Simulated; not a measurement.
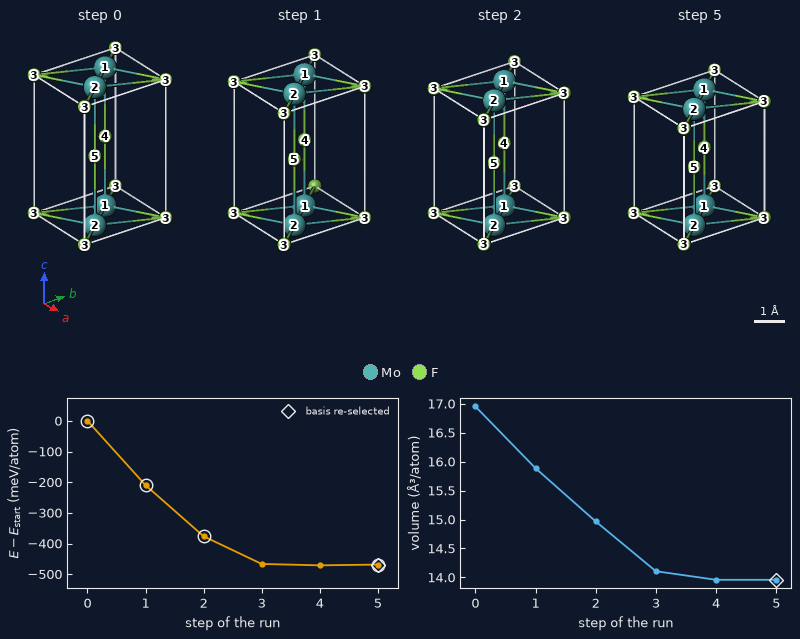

Frames of a relaxation of solid Mo2F3 (a generated structure, set up in P6/mmm) (coarse preliminary run), marked on the history of the run. The picture is a ball-and-stick view of the cell of the calculation, seen slightly off an axis.

Level of theory: DFT PBE, scalar-relativistic, plane waves, PAW.

Input
```yaml
crystal:
  lattice:
    - [4.49857288, 0.0, 0.0]
    - [-2.24928644, 3.8958784, 0.0]
    - [0.0, 0.0, 4.83675193]
  atoms:
    - { symbol: Mo, position: [0.33333333, 0.66666667, 0.0], spin: 1.0 }
    - { symbol: Mo, position: [0.66666667, 0.33333333, 0.0], spin: 1.0 }
    - { symbol: F, position: [0.0, 0.0, 0.0] }
    - { symbol: F, position: [0.33333333, 0.66666667, 0.5] }
    - { symbol: F, position: [0.66666667, 0.33333333, 0.5] }
basis:
  ecutwfc: 420
kpoints:
  mp_grid: { grid: [6, 6, 4] }
hamiltonian:
  xc: pbe
scf:
  occupations: { method: gaussian, width: 0.1 }
  lower_state_search: "off"
output:
  forces: true
  stress: true
  eigenvalues: true
  populations: true
magnetization:
  spin_polarized: true
relax:
  adjacent_minimum: "off"
  f_tol: 0.04
  max_steps: 70
  cell: { stress_tol: 0.4 }
```

Launched with:
```bash
dft run input.yaml --threads 1 --pin off --max-ram 2560MiB --backend cpu --events-out ev --progress --plain --runs-dir out
```

What happens along the run?

Answer. After 4 accepted moves (5 points after the start) the energy has fallen by 469 meV per atom. All forces vanish by symmetry, so only the cell relaxes. Pressure: −17.66 GPa at the start and −0.18 GPa at the end. At 1 point the geometry stayed and the basis and grid were re-selected for the new cell (energy shift of 2.5 meV per atom at most each time). The atoms keep their places relative to the cell (all moves are under 0.005 Å). The volume changes by −17.7 %, with a = b 4.499 → 4.451 Å (−1.1 %), c 4.837 → 4.068 Å (−15.9 %). Some distances before and after: Mo1–F4 2.418 → 2.034 Å, Mo1–F3 2.597 → 2.570 Å, Mo1–Mo2 2.597 → 2.570 Å. The space group stays P6/mmm (No. 191). The program noted that the starting moments weren't kept. Cost: 50 s on 1 thread of Intel(R) Xeon(R) Platinum 8488C (Sapphire Rapids), with other jobs on the host, peak memory 0.47 GiB. Energy changes below include the shifts from bases selected anew. From step 0 to 1: volume −6.3 %, energy −210 meV per atom. From step 1 to 2: volume −5.8 %, energy −167 meV per atom. From step 2 to 5: volume −6.7 %, energy −92.2 meV per atom.
